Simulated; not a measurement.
## Single-point calculation, with input and output: CuSnAu

CuSnAu (6 atoms in the cell), set up with DFT, PBE, plane waves, PAW.

The structure was made by swapping elements on the sites of another compound; it need not be a known phase.

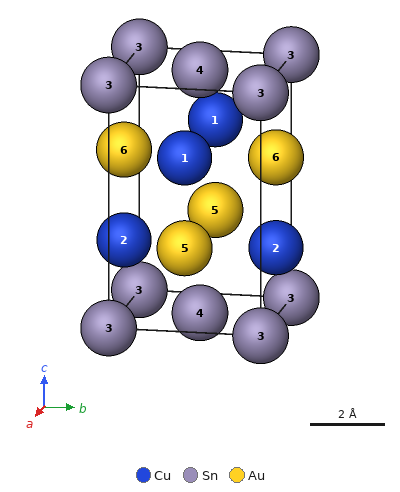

Figure 1. The structure as given in the input (spheres-only view of the cell of the calculation, seen slightly off an axis; atoms are numbered from 1 in the order of the input).

The input
```yaml
crystal:
  lattice:
    - [4.1932381303, 0.0, 0.0]
    - [0.0, 4.1932381303, 0.0]
    - [0.0, 0.0, 6.7894779484]
  atoms:
    - { symbol: Cu, position: [0.0, 0.5, 0.716090807] }
    - { symbol: Cu, position: [0.5, 0.0, 0.283909193] }
    - { symbol: Sn, position: [0.0, 0.0, 0.0] }
    - { symbol: Sn, position: [0.5, 0.5, 0.0] }
    - { symbol: Au, position: [0.0, 0.5, 0.3443218336] }
    - { symbol: Au, position: [0.5, 0.0, 0.6556781664] }
basis:
  ecutwf: 420
kpoints:
  mp_grid: { grid: [10, 10, 6] }
hamiltonian:
  xc: pbe
scf:
  occupations: { method: gaussian, width: 0.1 }
  max_iter: 50
output:
  forces: true
  eigenvalues: true
  stress: true
```

Run as:
```bash
dft run input.yaml --threads 1 --pin off --max-ram 2560MiB --backend cpu --events-out ev --progress --plain --runs-dir out
```

The program's output
```
Error: YAML parse error: error: line 14 column 3: unknown field `ecutwf`, expected one of ecutwfc, ecutrho_ratio, smooth_cutoff_half_width, xc_grid, low_memory, fft_grid_basis, precision, gaussian, splines
  --> <input>:14:3
   |
12 |     - { symbol: Au, position: [0.5, 0.0, 0.6556781664] }
13 | basis:
14 |   ecutwf: 420
   |   ^ unknown field `ecutwf`, expected one of ecutwfc, ecutrho_ratio, smooth_cutoff_half_width, xc_grid, low_memory, fft_grid_basis, precision, gaussian, splines
15 | kpoints:
16 |   mp_grid: { grid: [10, 10, 6] }
   |
```

What the run reported

| quantity | value |
| --- | --- |
| outcome | refused by the program |
| space group (tolerance 0.01 Å) | P4/nmm (129) |
| hardware | 1 thread of Intel Xeon @ 2.90GHz (Ice Lake), 192 GiB of memory available, shared host |

Diagnosis

The input was spoiled on purpose: a misspelt key (`basis.ecutwfc`). The program refused the input: “YAML parse error: error: line 14 column 3: unknown field `ecutwf`, expected one of ecutwfc, ecutrho_ratio, smooth_cutoff_half_width, xc_grid, low_memory, fft_grid_basis, precision, gaussian, splines --> <input>:14:3 | 12 | - { symbol: Au, position: [0.5, 0.0, 0.6556781664] } 13 | basis: 14 | ecutwf: 420 | ^ unknown …”

Cost: the run behind this (6 atoms in its input) lasted 0.02 s of wall time on one thread of Intel Xeon Platinum 8375C (Ice Lake). The machine was shared, so the time is rough. The program was a development build.
